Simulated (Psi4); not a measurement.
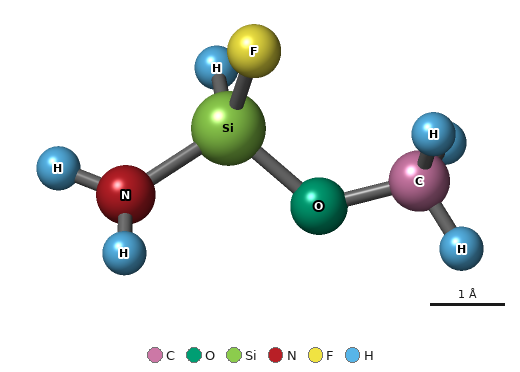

Figure 1. The input geometry (ball-and-stick view, seen at a tilt).

**Run report: CH6FNOSi, single-point calculation**

- system: CH6FNOSi
- method: PBE0/aug-cc-pVDZ, RKS (Psi4 1.11)

The geometry comes from this level: PBE0-D4/def2-TZVP.

**Input file (ch6fnosi.py)**
```python
import psi4

psi4.set_memory('1600 MB')
psi4.set_num_threads(1)
psi4.set_output_file('ch6fnosi.out', False)

mol = psi4.geometry("""
0 1
C     -1.080800     1.526100    -0.345400
O     -0.479600     0.275700    -0.600100
Si     0.319100    -0.615700     0.500400
N      1.191100    -1.773400    -0.359800
F      1.216200     0.401300     1.356200
H     -0.387500     2.211900     0.150400
H     -1.973300     1.414700     0.279700
H     -1.380700     1.959000    -1.301000
H     -0.545000    -1.279100     1.499200
H      1.538200    -2.611500     0.072700
H      1.647600    -1.566000    -1.231700
symmetry c1
""")

psi4.set_options(dict(basis='aug-cc-pVDZ', scf_type='df', damping_percentage=30))

E, wfn = psi4.energy('pbe0', return_wfn=True)
print('E =', round(E, 9))
```

Hardware: 1 thread of Intel Xeon (Granite Rapids), 64 GiB of memory available, shared host.

Run as:
```bash
python ch6fnosi.py
```

**Output**
```
Psi4 1.11 release

   => Loading Basis Set <=

    Name: AUG-CC-PVDZ
    Role: ORBITAL
    Keyword: BASIS

         ---------------------------------------------------------
                                   SCF
                              RKS Reference
                        1 Threads,   1525 MiB Core
         ---------------------------------------------------------

  ==> Geometry <==

    Molecular point group: c1
    Full point group: C1

    Geometry (in Angstrom), charge = 0, multiplicity = 1:

       Center              X                  Y                   Z               Mass
    ------------   -----------------  -----------------  -----------------  -----------------
         C           -1.364552961208     1.647983243532    -0.560604415776    12.000000000000
         O           -0.763352961208     0.397583243532    -0.815304415776    15.994914619570
         SI           0.035347038792    -0.493816756468     0.285195584224    27.976926534650
         N            0.907347038792    -1.651516756468    -0.575004415776    14.003074004430
         F            0.932447038792     0.523183243532     1.140995584224    18.998403162730
         H           -0.671252961208     2.333783243532    -0.064804415776     1.007825032230
         H           -2.257052961208     1.536583243532     0.064495584224     1.007825032230
         H           -1.664452961208     2.080883243532    -1.516204415776     1.007825032230
         H           -0.828752961208    -1.157216756468     1.283995584224     1.007825032230
         H            1.254447038792    -2.489616756468    -0.142504415776     1.007825032230
         H            1.363847038792    -1.444116756468    -1.446904415776     1.007825032230

  Running in c1 symmetry.

  Rotational constants: A =      0.21214  B =      0.10276  C =      0.07666 [cm^-1]
  Rotational constants: A =   6359.86930  B =   3080.68994  C =   2298.25016 [MHz]
  Nuclear repulsion =  258.798890651350291

  Charge       = 0
  Multiplicity = 1
  Electrons    = 50
  Nalpha       = 25
  Nbeta        = 25

  ==> Algorithm <==

  SCF Algorithm Type is DF.
  DIIS enabled.
  MOM disabled.
  Fractional occupation disabled.
  Guess Type is SAD.
  Energy threshold   = 1.00e-06
  Density threshold  = 1.00e-06
  Integral threshold = 1.00e-12

  ==> Primary Basis <==

  Basis Set: AUG-CC-PVDZ
    Blend: AUG-CC-PVDZ
    Number of shells: 77
    Number of basis functions: 173
    Number of Cartesian functions: 183
    Spherical Harmonics?: true
    Max angular momentum: 2

  ==> DFT Potential <==

   => LibXC <=

    Version 7.1.2

   => Composite Functional: PBE0 <=

    PBE0 Hyb-GGA Exchange-Correlation Functional

    Deriv               =              1
    GGA                 =           TRUE
    Meta                =          FALSE

    Exchange Hybrid     =           TRUE
    MP2 Hybrid          =          FALSE

   => Exchange Functionals <=

    0.7500   Perdew, Burke & Ernzerhof

   => Exact (HF) Exchange <=

    0.2500               HF

   => Correlation Functionals <=

    1.0000   Perdew, Burke & Ernzerhof

   => LibXC Density Thresholds  <==

    XC_HYB_GGA_XC_PBEH:  1.00E-15

   => Molecular Quadrature <=

    Radial Scheme          =       TREUTLER
    Pruning Scheme         =           NONE
    Nuclear Scheme         =       TREUTLER

    Blocking Scheme        =         OCTREE
    BS radius alpha        =              1
    Pruning alpha          =              1
    Radial Points          =             75
    Spherical Points       =            302
    Total Points           =         238264
    Total Blocks           =           1816
    Max Points             =            256
    Max Functions          =            173
    Weights Tolerance      =       1.00E-15

   => Loading Basis Set <=

    Name: (AUG-CC-PVDZ AUX)
    Role: JKFIT
    Keyword: DF_BASIS_SCF

  ==> Integral Setup <==

  DFHelper Memory: AOs need 0.156 GiB; user supplied 0.156 GiB.
  SCF_SUBTYPE=INCORE selected. In-core MEM_DF algorithm will be used.
  Using in-core AOs.

  ==> MemDFJK: Density-Fitted J/K Matrices <==

    J tasked:                   Yes
    K tasked:                   Yes
    wK tasked:                   No
    Memory [MiB]:               159
    Algorithm:                 Core
    Schwarz Cutoff:           1E-12
    Mask sparsity (%):       0.3675
    Fitting Condition:        1E-10

   => Auxiliary Basis Set <=

  Basis Set: (AUG-CC-PVDZ AUX)
    Blend: AUG-CC-PVDZ-JKFIT
    Number of shells: 224
    Number of basis functions: 664
    Number of Cartesian functions: 764
    Spherical Harmonics?: true
    Max angular momentum: 3

  Cached 50.0% of DFT collocation blocks in 0.512 [GiB].

  Minimum eigenvalue in the overlap matrix is 2.7970502884E-04.
  Reciprocal condition number of the overlap matrix is 2.5041767135E-05.
    Using symmetric orthogonalization.

  ==> Pre-Iterations <==

  SCF Guess: Superposition of Atomic Densities via on-the-fly atomic UHF (no occupation information).

   -------------------------
    Irrep   Nso     Nmo
   -------------------------
     A        173     173
   -------------------------
    Total     173     173
   -------------------------

  ==> Iterations <==

                           Total Energy        Delta E     RMS |[F,P]|

   @DF-RKS iter SAD:  -560.05037233332848   -5.60050e+02   0.00000e+00
   @DF-RKS iter   1:  -560.30779566000251   -2.57423e-01   6.01552e-03 ADIIS/DIIS
   @DF-RKS iter   2:  -559.85772667786512    4.50069e-01   8.13456e-03 ADIIS/DIIS/DAMP=30%
   @DF-RKS iter   3:  -558.32030659674888    1.53742e+00   9.04415e-04 ADIIS/DIIS/DAMP=30%
   @DF-RKS iter   4:  -560.30014751146291   -1.97984e+00   1.35485e-03 ADIIS/DIIS/DAMP=30%
   @DF-RKS iter   5:  -560.58570647691192   -2.85559e-01   9.08365e-04 ADIIS/DIIS/DAMP=30%
   @DF-RKS iter   6:  -560.63703063249454   -5.13242e-02   5.80219e-04 ADIIS/DIIS/DAMP=30%
   @DF-RKS iter   7:  -560.66068487851533   -2.36542e-02   3.22662e-04 ADIIS/DIIS/DAMP=30%
   @DF-RKS iter   8:  -560.69951101661911   -3.88261e-02   1.61501e-04 ADIIS/DIIS/DAMP=30%
   @DF-RKS iter   9:  -560.73726667269591   -3.77557e-02   9.74951e-05 DIIS/DAMP=30%
   @DF-RKS iter  10:  -560.75140054446570   -1.41339e-02   5.72236e-05 DIIS/DAMP=30%
   @DF-RKS iter  11:  -560.75828608222616   -6.88554e-03   3.21282e-05 DIIS/DAMP=30%
   @DF-RKS iter  12:  -560.75932296396581   -1.03688e-03   6.84520e-06 DIIS/DAMP=30%
   @DF-RKS iter  13:  -560.76866984066396   -9.34688e-03   8.74393e-06 DIIS/DAMP=30%
   @DF-RKS iter  14:  -560.76888510681488   -2.15266e-04   6.66084e-06 DIIS/DAMP=30%
   @DF-RKS iter  15:  -560.76771422323679    1.17088e-03   6.58774e-07 DIIS/DAMP=30%
   @DF-RKS iter  16:  -560.76945574763113   -1.74152e-03   1.57122e-06 DIIS/DAMP=30%
   @DF-RKS iter  17:  -560.76934543767356    1.10310e-04   8.72830e-07 DIIS/DAMP=30%
   @DF-RKS iter  18:  -560.76939414314654   -4.87055e-05   4.51715e-07 DIIS/DAMP=30%
   @DF-RKS iter  19:  -560.76949178071516   -9.76376e-05   3.67151e-07 DIIS/DAMP=30%
   @DF-RKS iter  20:  -560.76950427153758   -1.24908e-05   2.46235e-07 DIIS/DAMP=30%
   @DF-RKS iter  21:  -560.76949507257223    9.19897e-06   8.01369e-08 DIIS/DAMP=30%
   @DF-RKS iter  22:  -560.76953719851667   -4.21259e-05   8.68121e-08 DIIS/DAMP=30%
   @DF-RKS iter  23:  -560.76953837358417   -1.17507e-06   6.12931e-08 DIIS/DAMP=30%
   @DF-RKS iter  24:  -560.76953928463695   -9.11053e-07   3.80651e-08 DIIS/DAMP=30%
  Energy and wave function converged.

  ==> Post-Iterations <==

   Electrons on quadrature grid:
      Ntotal   =   50.0000857899 ; deviation = 8.579e-05

    Orbital Energies [Eh]
    ---------------------

    Doubly Occupied:

       1A    -66.330534     2A    -24.769604     3A    -19.227587
       4A    -14.384175     5A    -10.281608     6A     -5.390655
       7A     -3.726788     8A     -3.725122     9A     -3.723477
      10A     -1.211805    11A     -1.055196    12A     -0.887724
      13A     -0.715793    14A     -0.575197    15A     -0.526792
      16A     -0.499357    17A     -0.492776    18A     -0.475963
      19A     -0.450213    20A     -0.447511    21A     -0.428236
      22A     -0.377135    23A     -0.333594    24A     -0.310693
      25A     -0.292381

    Virtual:

      26A     -0.003478    27A      0.006137    28A      0.021965
      29A      0.026146    30A      0.036648    31A      0.045005
      32A      0.050964    33A      0.052677    34A      0.061889
      35A      0.073070    36A      0.097999    37A      0.105322
      38A      0.109673    39A      0.111589    40A      0.119428
      41A      0.130263    42A      0.133383    43A      0.138811
      44A      0.146847    45A      0.148620    46A      0.153475
      47A      0.162956    48A      0.179057    49A      0.187750
      50A      0.201157    51A      0.210389    52A      0.222025
      53A      0.234533    54A      0.241642    55A      0.254905
      56A      0.270730    57A      0.279697    58A      0.281107
      59A      0.313121    60A      0.317818    61A      0.324768
      62A      0.328791    63A      0.338840    64A      0.351075
      65A      0.353407    66A      0.362723    67A      0.376783
      68A      0.390059    69A      0.405542    70A      0.413546
      71A      0.417028    72A      0.430794    73A      0.447114
      74A      0.450949    75A      0.458687    76A      0.483717
      77A      0.492974    78A      0.505305    79A      0.518369
      80A      0.520189    81A      0.525190    82A      0.543705
      83A      0.552914    84A      0.557675    85A      0.575986
      86A      0.581605    87A      0.594233    88A      0.608500
      89A      0.626379    90A      0.630500    91A      0.648143
      92A      0.667680    93A      0.681379    94A      0.702359
      95A      0.725884    96A      0.734175    97A      0.779066
      98A      0.795190    99A      0.826350   100A      0.838394
     101A      0.852373   102A      0.872781   103A      0.906919
     104A      0.916215   105A      0.940677   106A      0.994378
     107A      1.041967   108A      1.048970   109A      1.095938
     110A      1.132043   111A      1.175649   112A      1.181501
     113A      1.198362   114A      1.216267   115A      1.247209
     116A      1.252651   117A      1.310562   118A      1.358207
     119A      1.392830   120A      1.400220   121A      1.410612
     122A      1.434723   123A      1.500500   124A      1.542810
     125A      1.558146   126A      1.571891   127A      1.599951
     128A      1.644697   129A      1.676070   130A      1.708776
     131A      1.738995   132A      1.758992   133A      1.794362
     134A      1.822150   135A      1.882056   136A      1.897017
     137A      1.918718   138A      1.937416   139A      1.967364
     140A      1.974139   141A      1.991926   142A      2.017502
     143A      2.033703   144A      2.057357   145A      2.089262
     146A      2.102524   147A      2.160671   148A      2.193930
     149A      2.212365   150A      2.272397   151A      2.298503
     152A      2.378424   153A      2.434334   154A      2.455935
     155A      2.466553   156A      2.552528   157A      2.629702
     158A      2.675035   159A      2.695762   160A      2.869031
     161A      2.921595   162A      3.049585   163A      3.177555
     164A      3.398932   165A      3.410992   166A      3.478184
     167A      3.610046   168A      3.674811   169A      4.535756
     170A      4.564206   171A      4.642274   172A      4.659628
     173A      4.698439

    Final Occupation by Irrep:
              A
    DOCC [    25 ]
    NA   [    25 ]
    NB   [    25 ]

  @DF-RKS Final Energy:  -560.76953928463695

   => Energetics <=

    Nuclear Repulsion Energy =            258.7988906513502911
    One-Electron Energy =               -1288.6132779362706060
    Two-Electron Energy =                 510.1676490486777880
    DFT Exchange-Correlation Energy =     -41.1228010483945781
    Empirical Dispersion Energy =           0.0000000000000000
    VV10 Nonlocal Energy =                  0.0000000000000000
    Total Energy =                       -560.7695392846370623

Computation Completed

Properties will be evaluated at   0.000000,   0.000000,   0.000000 [a0]

Properties computed using the SCF density matrix

 Multipole Moments:

 ------------------------------------------------------------------------------------
     Multipole            Electronic (a.u.)      Nuclear  (a.u.)        Total (a.u.)
 ------------------------------------------------------------------------------------

 L = 1.  Multiply by 2.5417464519 to convert [e a0] to [Debye]
 Dipole X            :          3.4907201           -3.5130917           -0.0223715
 Dipole Y            :         -0.5288086            0.3088987           -0.2199099
 Dipole Z            :          2.5371802           -2.7803933           -0.2432131
 Magnitude           :                                                    0.3286540

 ------------------------------------------------------------------------------------

	total time  =         31 seconds =       0.52 minutes
```

**Standard output**
```
E = -560.769539285
```

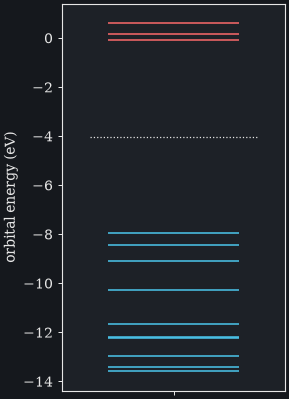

Figure 2. Orbital energies near the frontier; the dotted line parts filled from empty levels, and levels within 0.02 eV of each other stand side by side. Highest filled −7.96 eV, lowest empty −0.09 eV, 7.87 eV apart.

**Summary**

- outcome: converged
- total energy: −560.769539 hartree
- basis functions: 173
- HOMO: −7.96 eV
- LUMO: −0.09 eV
- dipole moment: 0.84 D
- wall time: 32 s
- peak memory: 0.92 GiB
